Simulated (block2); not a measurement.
# NS (Mononitrogen monosulfide) at DMRG/STO-3G

What is the vertical doublet–quartet gap of NS (Mononitrogen monosulfide) at DMRG/STO-3G? 

The calculation is run with block2 0.5.4.

2 further runs of the same task are left out: 2 set aside as unsound or not needed.

## (1) The system as given

The species is NS (2 atoms), meant as a doublet with charge 0. SMILES: `[N]=S`. Geometry: relaxed at GFN2-xTB.

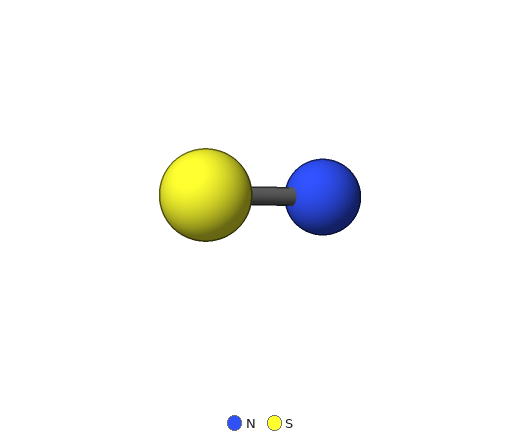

The structure, seen from a chosen angle (nitrogen blue, sulfur yellow).

## (2) The energy at DMRG/STO-3G

Input file job.py:

```python
import numpy as np
from pyscf import cc, dft, gto, lo, mcscf, mp, scf
from pyblock2._pyscf.ao2mo import integrals as itg
from pyblock2.driver.core import DMRGDriver, SymmetryTypes

mol = gto.M(atom="""
N      0.000000     0.000000     0.000000
S      0.000000     0.000000     1.463180
""", basis="sto-3g", charge=0, spin=1, verbose=3, max_memory=2000)
print("basis functions         : %d" % (mol.nao))
mf = scf.ROHF(mol)
mf.conv_tol = 1e-10
mf.max_cycle = 200
mf.kernel()
if not mf.converged:
    mf = mf.newton().run(mf.mo_coeff, mf.mo_occ)
print("SCF energy              : %.10f" % (mf.e_tot))
ref = scf.UHF(mol).run(mf.make_rdm1(), conv_tol=1e-10)
pt = mp.MP2(ref, frozen=6).run()
mycc = cc.CCSD(ref, frozen=6)
mycc.max_cycle = 150
mycc.kernel()
print(f"MP2 total energy        : {pt.e_tot:.10f}")
if mycc.converged:
    print("CCSD total energy       : %.10f" % (mycc.e_tot))
    print(f"E(CCSD(T))              : {mycc.e_tot + mycc.ccsd_t():.10f}")
ks = dft.UKS(mol, xc="r2scan").set(conv_tol=1e-9, verbose=3).run(mf.make_rdm1())
if ks.converged:
    print("E(r2SCAN)               : %.8f" % (ks.e_tot))
ks = dft.UKS(mol, xc="blyp").set(conv_tol=1e-9, verbose=3).run(mf.make_rdm1())
if ks.converged:
    print(f"E(BLYP)                 : {ks.e_tot:.8f}")
ks = dft.UKS(mol, xc="pbe").set(conv_tol=1e-9, verbose=3).run(mf.make_rdm1())
if ks.converged:
    print("E(PBE)                  : %.8f" % (ks.e_tot))
mo = mf.mo_coeff.copy()
for a, b in ((6, 11), (12, 14)):
    if b - a > 1:
        mo[:, a:b] = lo.Boys(mol, mo[:, a:b]).kernel()
mf.mo_coeff = mo
ncas, n_elec, spin, ecore, h1e, g2e, orb_sym = itg.get_rhf_integrals(mf, ncore=6, ncas=8, pg_symm=False, g2e_symm=8)
drv = DMRGDriver(scratch="./tmp", symm_type=SymmetryTypes.SU2, stack_mem=1500 << 20, n_threads=1)
drv.initialize_system(n_sites=ncas, n_elec=n_elec, spin=spin, orb_sym=orb_sym)
mpo = drv.get_qc_mpo(h1e=h1e, g2e=g2e, ecore=ecore, iprint=0)
occs = np.array([1.9] * 5 + [1.0] * 1 + [0.1] * 2)
mps = drv.get_random_mps(tag="GS", bond_dim=25, nroots=1, occs=occs)
bond_dims = [25] * 4 + [50] * 3 + [75] * 3 + [100] * 3
noises = [0.001] * 4 + [0.0001] * 3 + [0.0001] * 3 + [1e-05] * 3 + [0]
thrds = [1e-08] * 13
e = drv.dmrg(mpo, mps, n_sweeps=19, tol=1e-06, bond_dims=bond_dims, noises=noises, thrds=thrds, iprint=2)
ms, dws, es = drv.get_dmrg_results()
print("max discarded weight    : %.3e" % (dws[-1]))
print(f"final energy            : {e:.10f}")
dm1 = drv.get_1pdm(mps)
print("natural occupations     :", np.round(np.linalg.eigvalsh(dm1)[::-1], 5).tolist())
c_act = mf.mo_coeff[:, 6:14]
dm_ao = c_act @ dm1 @ c_act.T + 2 * mf.mo_coeff[:, :6] @ mf.mo_coeff[:, :6].T
print("dipole moment (debye)   :", np.round(scf.hf.dip_moment(mol, dm_ao, verbose=0), 4).tolist())
print("largest bipartite entropy: %.4f" % (max(drv.get_bipartite_entanglement(mps))))
ci = mcscf.CASCI(mf, 8, (6, 5))
ci.fix_spin_(ss=0.75)
ci.fcisolver.conv_tol = 1e-10
ci.fcisolver.max_cycle = 200
ci.kernel()
print("FCI energy              : %.10f" % (ci.e_tot))
```

Run with:

```bash
$ python job.py
```

Output:

```text
basis functions         : 14
converged SCF energy = -446.824532378264
SCF energy              : -446.8245323783
converged SCF energy = -446.823920560828  <S^2> = 0.80254322  2S+1 = 2.0518706
E(UMP2) = -446.923220312532  E_corr = -0.0992997517044606
E(SCS-UMP2) = -446.918854420622  E_corr = -0.0949338597938573
E(UCCSD) = -446.9379717604635  E_corr = -0.1140511996355855
MP2 total energy        : -446.9232203125
CCSD total energy       : -446.9379717605
UCCSD(T) correction = -0.00264206228956262
E(CCSD(T))              : -446.9406138228
converged SCF energy = -447.681285219161  <S^2> = 0.75237663  2S+1 = 2.0023752
E(r2SCAN)               : -447.68128522
converged SCF energy = -447.661794534906  <S^2> = 0.75142567  2S+1 = 2.0014252
E(BLYP)                 : -447.66179453

WARN: HOMO -0.0168702210537632 >= LUMO -0.0201177226075906

SCF not converged.
SCF energy = -447.472253892585 after 50 cycles  <S^2> = 0.76283913  2S+1 = 2.0127982

WARN: Initial orbitals are close to convergence. Adding a small perturbation.

Environment initialization | Nsites =     8 | Center =     0
 INIT-R <-- Site =    5 ..  Bmem =   200 B Rmem =   112 B T = 0.00
 INIT-R <-- Site =    4 ..  Bmem = 2.52 KB Rmem =   664 B T = 0.00
 INIT-R <-- Site =    3 ..  Bmem = 9.29 KB Rmem = 4.41 KB T = 0.00
 INIT-R <-- Site =    2 ..  Bmem = 63.6 KB Rmem = 17.4 KB T = 0.00
 INIT-R <-- Site =    1 ..  Bmem =  110 KB Rmem = 21.0 KB T = 0.00
 INIT-R <-- Site =    0 ..  Bmem =  134 KB Rmem = 16.2 KB T = 0.00
Time init sweep =        0.012 | MaxBmem =  134 KB | MaxRmem = 16.2 KB
 | Tread = 0.000 | Twrite = 0.001 | Tfpread = 0.000 | Tfpwrite = 0.000 | data = 59.7 KB | cpsd = 46.8 KB | Tasync = 0.000

Sweep =    0 | Direction =  forward | Bond dimension =   25 | Noise =  1.00e-03 | Dav threshold =  1.00e-08
 --> Site =    0-   1 .. Mmps =    2 Ndav =  15 E =   -446.8255606895 Error = 0.00e+00 FLOPS = 1.91e+07 Tdav = 0.00 T = 0.00
 --> Site =    1-   2 .. Mmps =    4 Ndav =   5 E =   -446.8255807056 Error = 0.00e+00 FLOPS = 6.46e+07 Tdav = 0.00 T = 0.00
 --> Site =    2-   3 .. Mmps =    6 Ndav =   1 E =   -446.8255807056 Error = 0.00e+00 FLOPS = 3.82e+07 Tdav = 0.00 T = 0.01
 --> Site =    3-   4 .. Mmps =    8 Ndav =   6 E =   -446.8268430290 Error = 0.00e+00 FLOPS = 8.22e+07 Tdav = 0.00 T = 0.01
 --> Site =    4-   5 .. Mmps =   18 Ndav =   8 E =   -446.8608866634 Error = 0.00e+00 FLOPS = 1.39e+08 Tdav = 0.00 T = 0.01
 --> Site =    5-   6 .. Mmps =   25 Ndav =  10 E =   -446.8976410670 Error = 5.37e-09 FLOPS = 3.20e+08 Tdav = 0.00 T = 0.01
 --> Site =    6-   7 .. Mmps =   16 Ndav =   4 E =   -446.8979635040 Error = 8.20e-21 FLOPS = 1.29e+08 Tdav = 0.00 T = 0.01
Time elapsed =      0.045 | E =    -446.8979635040 | DW = 5.37090e-09
Time sweep =        0.045 | 573 KFLOP/SWP
 | Dmem = 35.1 KB (3%) | Imem = 14.3 KB (96%) | Hmem = 209 KB | Wmem = 704 B | Pmem = 4.15 KB
 | Tread = 0.001 | Twrite = 0.001 | Tfpread = 0.000 | Tfpwrite = 0.000 | Tmporead = 0.000
 | data = 76.5 KB | cpsd = 58.5 KB | Tasync = 0.000
 | Trot = 0.001 | Tctr = 0.000 | Tint = 0.000 | Tmid = 0.000 | Tdctr = 0.001 | Tdiag = 0.001 | Tinfo = 0.005
 | Teff = 0.024 | Tprt = 0.002 | Teig = 0.004 | Tblk = 0.038 | Tmve = 0.007 | Tdm = 0.000 | Tsplt = 0.001 | Tsvd = 0.000 | Torth = 0.000

Sweep =    1 | Direction = backward | Bond dimension =   25 | Noise =  1.00e-03 | Dav threshold =  1.00e-08
 <-- Site =    6-   7 .. Mmps =    3 Ndav =   1 E =   -446.8979635040 Error = 0.00e+00 FLOPS = 6.46e+07 Tdav = 0.00 T = 0.00
 <-- Site =    5-   6 .. Mmps =    9 Ndav =   3 E =   -446.8979788813 Error = 0.00e+00 FLOPS = 3.66e+08 Tdav = 0.00 T = 0.01
 <-- Site =    4-   5 .. Mmps =   25 Ndav =   7 E =   -446.9027407455 Error = 5.65e-07 FLOPS = 3.93e+08 Tdav = 0.00 T = 0.01
 <-- Site =    3-   4 .. Mmps =   25 Ndav =   7 E =   -446.9059772637 Error = 1.91e-06 FLOPS = 6.44e+08 Tdav = 0.00 T = 0.02
 <-- Site =    2-   3 .. Mmps =   25 Ndav =   7 E =   -446.9108670293 Error = 2.31e-07 FLOPS = 4.62e+08 Tdav = 0.00 T = 0.02
 <-- Site =    1-   2 .. Mmps =   25 Ndav =   6 E =   -446.9134467928 Error = 6.40e-09 FLOPS = 3.28e+08 Tdav = 0.00 T = 0.01
 <-- Site =    0-   1 .. Mmps =   25 Ndav =   7 E =   -446.9302741616 Error = 1.74e-20 FLOPS = 1.66e+08 Tdav = 0.00 T = 0.01
Time elapsed =      0.121 | E =    -446.9302741616 | DE = -3.23e-02 | DW = 1.91153e-06
Time sweep =        0.076 | 3.35 MFLOP/SWP
 | Dmem = 69.9 KB (4%) | Imem = 29.2 KB (96%) | Hmem = 753 KB | Wmem = 1.73 KB | Pmem = 14.2 KB
 | Tread = 0.000 | Twrite = 0.001 | Tfpread = 0.000 | Tfpwrite = 0.000 | Tmporead = 0.000
 | data = 199 KB | cpsd = 158 KB | Tasync = 0.000
 | Trot = 0.002 | Tctr = 0.000 | Tint = 0.000 | Tmid = 0.000 | Tdctr = 0.000 | Tdiag = 0.002 | Tinfo = 0.007
 | Teff = 0.045 | Tprt = 0.004 | Teig = 0.007 | Tblk = 0.064 | Tmve = 0.011 | Tdm = 0.000 | Tsplt = 0.001 | Tsvd = 0.000 | Torth = 0.000

[... 1 line left out ...]
 --> Site =    0-   1 .. Mmps =    4 Ndav =   1 E =   -446.9302741616 Error = 0.00e+00 FLOPS = 1.00e+08 Tdav = 0.00 T = 0.00
[... 1 line left out ...]
 --> Site =    2-   3 .. Mmps =   25 Ndav =   7 E =   -446.9320526631 Error = 3.14e-07 FLOPS = 6.55e+08 Tdav = 0.00 T = 0.02
[... 1 line left out ...]
 --> Site =    4-   5 .. Mmps =   25 Ndav =   8 E =   -446.9397214056 Error = 6.79e-05 FLOPS = 8.19e+08 Tdav = 0.00 T = 0.03
[... 1 line left out ...]
 --> Site =    6-   7 .. Mmps =   16 Ndav =   1 E =   -446.9396770303 Error = 7.81e-21 FLOPS = 9.13e+07 Tdav = 0.00 T = 0.01
[... 10 lines left out ...]
 <-- Site =    5-   6 .. Mmps =   10 Ndav =   3 E =   -446.9396774531 Error = 0.00e+00 FLOPS = 3.72e+08 Tdav = 0.00 T = 0.01
[... 1 line left out ...]
 <-- Site =    3-   4 .. Mmps =   25 Ndav =   6 E =   -446.9411510330 Error = 2.85e-05 FLOPS = 1.19e+09 Tdav = 0.01 T = 0.03
[... 1 line left out ...]
 <-- Site =    1-   2 .. Mmps =   25 Ndav =   1 E =   -446.9411703011 Error = 8.12e-07 FLOPS = 2.64e+08 Tdav = 0.00 T = 0.01
[... 10 lines left out ...]
 --> Site =    0-   1 .. Mmps =    4 Ndav =   1 E =   -446.9411698812 Error = 0.00e+00 FLOPS = 9.37e+07 Tdav = 0.00 T = 0.00
[... 1 line left out ...]
 --> Site =    2-   3 .. Mmps =   44 Ndav =   2 E =   -446.9411703487 Error = 0.00e+00 FLOPS = 6.22e+08 Tdav = 0.00 T = 0.02
[... 1 line left out ...]
 --> Site =    4-   5 .. Mmps =   50 Ndav =   7 E =   -446.9417088430 Error = 4.91e-07 FLOPS = 1.18e+09 Tdav = 0.01 T = 0.05
[... 1 line left out ...]
 --> Site =    6-   7 .. Mmps =   27 Ndav =   1 E =   -446.9417088417 Error = 1.34e-20 FLOPS = 2.38e+08 Tdav = 0.00 T = 0.01
[... 10 lines left out ...]
 <-- Site =    5-   6 .. Mmps =   10 Ndav =   1 E =   -446.9417088417 Error = 0.00e+00 FLOPS = 5.39e+08 Tdav = 0.00 T = 0.01
[... 1 line left out ...]
 <-- Site =    3-   4 .. Mmps =   50 Ndav =   8 E =   -446.9424684921 Error = 1.95e-07 FLOPS = 1.48e+09 Tdav = 0.01 T = 0.05
[... 1 line left out ...]
 <-- Site =    1-   2 .. Mmps =   50 Ndav =   4 E =   -446.9424734125 Error = 8.92e-09 FLOPS = 7.52e+08 Tdav = 0.00 T = 0.02
[... 10 lines left out ...]
 --> Site =    0-   1 .. Mmps =    4 Ndav =   1 E =   -446.9424734125 Error = 0.00e+00 FLOPS = 2.51e+08 Tdav = 0.00 T = 0.00
[... 1 line left out ...]
 --> Site =    2-   3 .. Mmps =   48 Ndav =   1 E =   -446.9424734125 Error = 0.00e+00 FLOPS = 9.32e+08 Tdav = 0.00 T = 0.02
[... 1 line left out ...]
 --> Site =    4-   5 .. Mmps =   50 Ndav =   1 E =   -446.9424734115 Error = 4.57e-07 FLOPS = 1.01e+09 Tdav = 0.00 T = 0.04
[... 1 line left out ...]
 --> Site =    6-   7 .. Mmps =   29 Ndav =   1 E =   -446.9424734098 Error = 6.35e-22 FLOPS = 2.37e+08 Tdav = 0.00 T = 0.01
[... 10 lines left out ...]
 <-- Site =    5-   6 .. Mmps =   10 Ndav =   1 E =   -446.9424734098 Error = 0.00e+00 FLOPS = 5.39e+08 Tdav = 0.00 T = 0.01
[... 1 line left out ...]
 <-- Site =    3-   4 .. Mmps =   75 Ndav =   2 E =   -446.9424734151 Error = 2.56e-09 FLOPS = 1.45e+09 Tdav = 0.00 T = 0.04
[... 1 line left out ...]
 <-- Site =    1-   2 .. Mmps =   75 Ndav =   1 E =   -446.9424734151 Error = 9.67e-11 FLOPS = 8.08e+08 Tdav = 0.00 T = 0.02
[... 10 lines left out ...]
 --> Site =    0-   1 .. Mmps =    4 Ndav =   1 E =   -446.9424734151 Error = 0.00e+00 FLOPS = 4.00e+08 Tdav = 0.00 T = 0.01
[... 1 line left out ...]
 --> Site =    2-   3 .. Mmps =   48 Ndav =   1 E =   -446.9424734151 Error = 0.00e+00 FLOPS = 1.23e+09 Tdav = 0.00 T = 0.03
[... 1 line left out ...]
 --> Site =    4-   5 .. Mmps =   75 Ndav =   1 E =   -446.9424734151 Error = 7.31e-08 FLOPS = 1.16e+09 Tdav = 0.00 T = 0.06
[... 1 line left out ...]
 --> Site =    6-   7 .. Mmps =   54 Ndav =   1 E =   -446.9424734147 Error = 1.87e-20 FLOPS = 3.98e+08 Tdav = 0.00 T = 0.01
[... 9 lines left out ...]
 <-- Site =    6-   7 .. Mmps =    3 Ndav =   1 E =   -446.9424734147 Error = 0.00e+00 FLOPS = 3.98e+08 Tdav = 0.00 T = 0.00
 <-- Site =    5-   6 .. Mmps =   10 Ndav =   1 E =   -446.9424734147 Error = 0.00e+00 FLOPS = 7.81e+08 Tdav = 0.00 T = 0.02
 <-- Site =    4-   5 .. Mmps =   34 Ndav =   1 E =   -446.9424734147 Error = 0.00e+00 FLOPS = 1.20e+09 Tdav = 0.00 T = 0.05
 <-- Site =    3-   4 .. Mmps =   75 Ndav =   1 E =   -446.9424734147 Error = 2.58e-09 FLOPS = 1.39e+09 Tdav = 0.00 T = 0.04
 <-- Site =    2-   3 .. Mmps =   75 Ndav =   1 E =   -446.9424734148 Error = 1.34e-09 FLOPS = 1.22e+09 Tdav = 0.00 T = 0.03
 <-- Site =    1-   2 .. Mmps =   75 Ndav =   1 E =   -446.9424734148 Error = 9.66e-11 FLOPS = 8.23e+08 Tdav = 0.00 T = 0.02
 <-- Site =    0-   1 .. Mmps =   48 Ndav =   1 E =   -446.9424734148 Error = 1.75e-20 FLOPS = 4.15e+08 Tdav = 0.00 T = 0.02
Time elapsed =      1.349 | E =    -446.9424734148 | DE = 2.35e-10 | DW = 2.57948e-09
Time sweep =        0.181 | 6.68 MFLOP/SWP
 | Dmem = 584 KB (2%) | Imem = 57.6 KB (97%) | Hmem = 4.41 MB | Wmem = 7.88 KB | Pmem = 93.1 KB
 | Tread = 0.002 | Twrite = 0.003 | Tfpread = 0.002 | Tfpwrite = 0.002 | Tmporead = 0.000
 | data = 1.21 MB | cpsd = 956 KB | Tasync = 0.000
 | Trot = 0.007 | Tctr = 0.000 | Tint = 0.000 | Tmid = 0.000 | Tdctr = 0.000 | Tdiag = 0.003 | Tinfo = 0.006
 | Teff = 0.136 | Tprt = 0.007 | Teig = 0.006 | Tblk = 0.163 | Tmve = 0.017 | Tdm = 0.001 | Tsplt = 0.004 | Tsvd = 0.000 | Torth = 0.000

Sweep =   10 | Direction =  forward | Bond dimension =  100 | Noise =  1.00e-05 | Dav threshold =  1.00e-08
 --> Site =    0-   1 .. Mmps =    4 Ndav =   1 E =   -446.9424734148 Error = 0.00e+00 FLOPS = 3.95e+08 Tdav = 0.00 T = 0.00
 --> Site =    1-   2 .. Mmps =   15 Ndav =   1 E =   -446.9424734148 Error = 0.00e+00 FLOPS = 7.78e+08 Tdav = 0.00 T = 0.02
 --> Site =    2-   3 .. Mmps =   48 Ndav =   1 E =   -446.9424734148 Error = 0.00e+00 FLOPS = 1.23e+09 Tdav = 0.00 T = 0.03
 --> Site =    3-   4 .. Mmps =  100 Ndav =   1 E =   -446.9424734148 Error = 9.39e-13 FLOPS = 1.37e+09 Tdav = 0.00 T = 0.04
 --> Site =    4-   5 .. Mmps =  100 Ndav =   1 E =   -446.9424734148 Error = 8.03e-10 FLOPS = 1.29e+09 Tdav = 0.00 T = 0.08
 --> Site =    5-   6 .. Mmps =  100 Ndav =   1 E =   -446.9424734148 Error = 2.61e-19 FLOPS = 9.45e+08 Tdav = 0.00 T = 0.03
 --> Site =    6-   7 .. Mmps =   52 Ndav =   1 E =   -446.9424734148 Error = 2.48e-20 FLOPS = 4.69e+08 Tdav = 0.00 T = 0.02
Time elapsed =      1.578 | E =    -446.9424734148 | DE = 8.88e-14 | DW = 8.03421e-10
Time sweep =        0.229 | 7.67 MFLOP/SWP
 | Dmem = 0.98 MB (1%) | Imem = 57.6 KB (97%) | Hmem = 7.59 MB | Wmem = 7.88 KB | Pmem = 93.1 KB
 | Tread = 0.005 | Twrite = 0.005 | Tfpread = 0.005 | Tfpwrite = 0.004 | Tmporead = 0.000
 | data = 2.25 MB | cpsd = 1.80 MB | Tasync = 0.000
 | Trot = 0.014 | Tctr = 0.000 | Tint = 0.000 | Tmid = 0.000 | Tdctr = 0.004 | Tdiag = 0.003 | Tinfo = 0.015
 | Teff = 0.160 | Tprt = 0.008 | Teig = 0.007 | Tblk = 0.193 | Tmve = 0.035 | Tdm = 0.001 | Tsplt = 0.008 | Tsvd = 0.000 | Torth = 0.000

Sweep =   11 | Direction = backward | Bond dimension =  100 | Noise =  1.00e-05 | Dav threshold =  1.00e-08
 <-- Site =    6-   7 .. Mmps =    3 Ndav =   1 E =   -446.9424734148 Error = 0.00e+00 FLOPS = 4.26e+08 Tdav = 0.00 T = 0.00
 <-- Site =    5-   6 .. Mmps =   10 Ndav =   1 E =   -446.9424734148 Error = 0.00e+00 FLOPS = 9.36e+08 Tdav = 0.00 T = 0.02
 <-- Site =    4-   5 .. Mmps =   34 Ndav =   1 E =   -446.9424734148 Error = 0.00e+00 FLOPS = 1.30e+09 Tdav = 0.00 T = 0.07
 <-- Site =    3-   4 .. Mmps =  100 Ndav =   1 E =   -446.9424734148 Error = 0.00e+00 FLOPS = 1.38e+09 Tdav = 0.00 T = 0.04
 <-- Site =    2-   3 .. Mmps =  100 Ndav =   1 E =   -446.9424734148 Error = 5.47e-13 FLOPS = 1.34e+09 Tdav = 0.00 T = 0.04
 <-- Site =    1-   2 .. Mmps =  100 Ndav =   1 E =   -446.9424734148 Error = 2.53e-17 FLOPS = 9.87e+08 Tdav = 0.00 T = 0.03
 <-- Site =    0-   1 .. Mmps =   52 Ndav =   1 E =   -446.9424734148 Error = 5.07e-20 FLOPS = 5.46e+08 Tdav = 0.00 T = 0.02
Time elapsed =      1.800 | E =    -446.9424734148 | DE = 2.71e-12 | DW = 5.46616e-13
Time sweep =        0.222 | 8.73 MFLOP/SWP
 | Dmem = 0.98 MB (1%) | Imem = 57.6 KB (97%) | Hmem = 7.59 MB | Wmem = 7.88 KB | Pmem = 93.8 KB
 | Tread = 0.003 | Twrite = 0.005 | Tfpread = 0.003 | Tfpwrite = 0.004 | Tmporead = 0.000
 | data = 2.04 MB | cpsd = 1.57 MB | Tasync = 0.000
 | Trot = 0.012 | Tctr = 0.000 | Tint = 0.000 | Tmid = 0.000 | Tdctr = 0.000 | Tdiag = 0.003 | Tinfo = 0.006
 | Teff = 0.165 | Tprt = 0.008 | Teig = 0.008 | Tblk = 0.198 | Tmve = 0.024 | Tdm = 0.001 | Tsplt = 0.007 | Tsvd = 0.000 | Torth = 0.000

Sweep =   12 | Direction =  forward | Bond dimension =  100 | Noise =  1.00e-05 | Dav threshold =  1.00e-08
 --> Site =    0-   1 .. Mmps =    4 Ndav =   1 E =   -446.9424734148 Error = 0.00e+00 FLOPS = 5.49e+08 Tdav = 0.00 T = 0.00
 --> Site =    1-   2 .. Mmps =   15 Ndav =   1 E =   -446.9424734148 Error = 0.00e+00 FLOPS = 9.53e+08 Tdav = 0.00 T = 0.02
 --> Site =    2-   3 .. Mmps =   48 Ndav =   1 E =   -446.9424734148 Error = 0.00e+00 FLOPS = 1.34e+09 Tdav = 0.00 T = 0.03
 --> Site =    3-   4 .. Mmps =  100 Ndav =   1 E =   -446.9424734148 Error = 9.20e-13 FLOPS = 1.39e+09 Tdav = 0.00 T = 0.04
 --> Site =    4-   5 .. Mmps =  100 Ndav =   1 E =   -446.9424734148 Error = 8.03e-10 FLOPS = 1.30e+09 Tdav = 0.00 T = 0.08
 --> Site =    5-   6 .. Mmps =  100 Ndav =   1 E =   -446.9424734148 Error = 1.96e-19 FLOPS = 9.33e+08 Tdav = 0.00 T = 0.03
 --> Site =    6-   7 .. Mmps =   51 Ndav =   1 E =   -446.9424734148 Error = 2.03e-20 FLOPS = 4.92e+08 Tdav = 0.00 T = 0.02
Time elapsed =      2.037 | E =    -446.9424734148 | DE = -3.34e-13 | DW = 8.02524e-10
Time sweep =        0.236 | 8.73 MFLOP/SWP
 | Dmem = 0.98 MB (1%) | Imem = 57.6 KB (97%) | Hmem = 7.59 MB | Wmem = 7.88 KB | Pmem = 93.8 KB
 | Tread = 0.006 | Twrite = 0.005 | Tfpread = 0.005 | Tfpwrite = 0.004 | Tmporead = 0.000
 | data = 2.24 MB | cpsd = 1.80 MB | Tasync = 0.000
 | Trot = 0.013 | Tctr = 0.000 | Tint = 0.000 | Tmid = 0.000 | Tdctr = 0.003 | Tdiag = 0.003 | Tinfo = 0.015
 | Teff = 0.167 | Tprt = 0.008 | Teig = 0.008 | Tblk = 0.200 | Tmve = 0.036 | Tdm = 0.001 | Tsplt = 0.008 | Tsvd = 0.000 | Torth = 0.000

Sweep =   13 | Direction = backward | Bond dimension =  100 | Noise =  0.00e+00 | Dav threshold =  1.00e-07
 <-- Site =    6-   7 .. Mmps =    3 Ndav =   1 E =   -446.9424734148 Error = 0.00e+00 FLOPS = 4.92e+08 Tdav = 0.00 T = 0.00
 <-- Site =    5-   6 .. Mmps =   10 Ndav =   1 E =   -446.9424734148 Error = 0.00e+00 FLOPS = 9.66e+08 Tdav = 0.00 T = 0.02
 <-- Site =    4-   5 .. Mmps =   31 Ndav =   1 E =   -446.9424734148 Error = 6.62e-24 FLOPS = 1.31e+09 Tdav = 0.00 T = 0.07
 <-- Site =    3-   4 .. Mmps =   60 Ndav =   1 E =   -446.9424734148 Error = 1.54e-23 FLOPS = 1.38e+09 Tdav = 0.00 T = 0.04
 <-- Site =    2-   3 .. Mmps =   67 Ndav =   1 E =   -446.9424734148 Error = 4.80e-20 FLOPS = 1.25e+09 Tdav = 0.00 T = 0.03
 <-- Site =    1-   2 .. Mmps =   41 Ndav =   1 E =   -446.9424734148 Error = 7.73e-20 FLOPS = 8.44e+08 Tdav = 0.00 T = 0.02
 <-- Site =    0-   1 .. Mmps =   23 Ndav =   1 E =   -446.9424734148 Error = 5.77e-21 FLOPS = 1.88e+08 Tdav = 0.00 T = 0.01
Time elapsed =      2.220 | E =    -446.9424734148 | DE = 4.92e-12 | DW = 7.73320e-20
Time sweep =        0.183 | 7.55 MFLOP/SWP
 | Dmem = 0.98 MB (1%) | Imem = 57.6 KB (97%) | Hmem = 7.59 MB | Wmem = 7.82 KB | Pmem = 0 B
 | Tread = 0.003 | Twrite = 0.003 | Tfpread = 0.003 | Tfpwrite = 0.002 | Tmporead = 0.000
 | data = 778 KB | cpsd = 581 KB | Tasync = 0.000
 | Trot = 0.005 | Tctr = 0.000 | Tint = 0.000 | Tmid = 0.000 | Tdctr = 0.000 | Tdiag = 0.003 | Tinfo = 0.006
 | Teff = 0.149 | Tprt = 0.000 | Teig = 0.007 | Tblk = 0.167 | Tmve = 0.015 | Tdm = 0.000 | Tsplt = 0.003 | Tsvd = 0.000 | Torth = 0.000

max discarded weight    : 7.733e-20
final energy            : -446.9424734148
natural occupations     : [1.99756, 1.98938, 1.96868, 1.96754, 1.88971, 1.03115, 0.12112, 0.03487]
dipole moment (debye)   : [-0.0, 0.0, 1.5699]
largest bipartite entropy: 0.5296
CASCI E = -446.942473415812  E(CI) = -30.1524548982807  S^2 = 0.7500000
FCI energy              : -446.9424734158
```

Wall time 11 s (1 thread of Arm Neoverse N1, shared host); peak memory 0.25 GiB.

[end of part 1 of 2]
